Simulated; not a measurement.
**Ligand exchange: Sn(CH3)F + C3H8S → Sn(CH3)(SH) + C3H7F**

Species: Sn(CH3)F, singlet; C3H8S (2-propanethiol) `CC(C)S`, singlet; Sn(CH3)(SH), singlet; C3H7F (2-fluoropropane) `CC(C)F`, singlet. The partners trade F for SH: Sn–F and C–SH bonds give way to Sn–SH and C–F.

Shapes, held fixed at every level: PBE0-D4/def2-TZVP. Flexible molecules stand in one conformer, not always the lowest. Programs: an electronic-structure code. The zero-point and thermal change to 298 K, harmonic and unscaled (PBE0-D4/def2-TZVP), is +1.9 kJ/mol.

```json
{"level": "HF/def2-SVP", "kind": "Hartree–Fock", "ΔH(298 K) (kJ/mol)": "-16.3", "less CCSD(T)/def2-TZVPP": "-27.0"}
{"level": "HF/def2-TZVPP", "kind": "Hartree–Fock", "ΔH(298 K) (kJ/mol)": "-1.4", "less CCSD(T)/def2-TZVPP": "-12.1"}
{"level": "SPW92/def2-TZVPP", "kind": "LDA", "ΔH(298 K) (kJ/mol)": "+1.7", "less CCSD(T)/def2-TZVPP": "-9.0"}
{"level": "B3LYP-D4/def2-TZVPP", "kind": "global hybrid", "ΔH(298 K) (kJ/mol)": "+8.8", "less CCSD(T)/def2-TZVPP": "-1.9"}
{"level": "BHLYP-D4/def2-TZVPP", "kind": "global hybrid", "ΔH(298 K) (kJ/mol)": "+4.2", "less CCSD(T)/def2-TZVPP": "-6.5"}
{"level": "MP2/def2-TZVPP", "kind": "perturbation theory", "ΔH(298 K) (kJ/mol)": "+17.8", "less CCSD(T)/def2-TZVPP": "+7.1"}
{"level": "CCSD(T)/def2-TZVPP", "kind": "coupled cluster or CI", "ΔH(298 K) (kJ/mol)": "+10.7", "less CCSD(T)/def2-TZVPP": "0.0"}
```

The highest level, CCSD(T)/def2-TZVPP, gives ΔH(298 K) = +10.7 kJ/mol; the levels span -16.3 to +17.8. They disagree on the sign: 5 of 7 are positive. The column of differences is taken from that level and isn't an error. No measured value is set beside it here. For atoms past krypton def2 sets carry core potentials with scalar relativity. Outer-core shells of Sn are correlated, in sets that cover them unevenly.

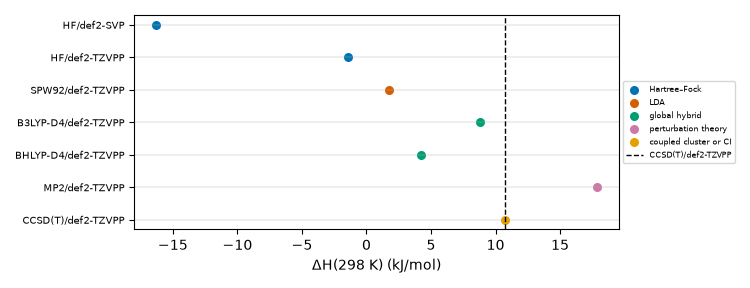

The values of the table, level by level.

Time and hardware: 24 timed runs behind this (inputs of 6 to 12 atoms) took 0.7 s to 2 min of wall time each (median 2.5 s), on 2 to 4 threads (processor not recorded). Of these: BHLYP-D4/def2-TZVPP single point (4 runs), 1.5 to 2.5 s each; CCSD(T)/def2-SVP single point (4 runs), 1.8 to 3.5 s each; B3LYP-D4/def2-TZVPP single point (4 runs), 1.9 to 3.8 s each; CCSD(T)/def2-TZVPP single point (4 runs), 19 to 69 s each; PBE0-D4/def2-TZVP vibrational analysis (4 runs), 45 s to 2 min each. This isn't a like-for-like benchmark. The program was a development build.
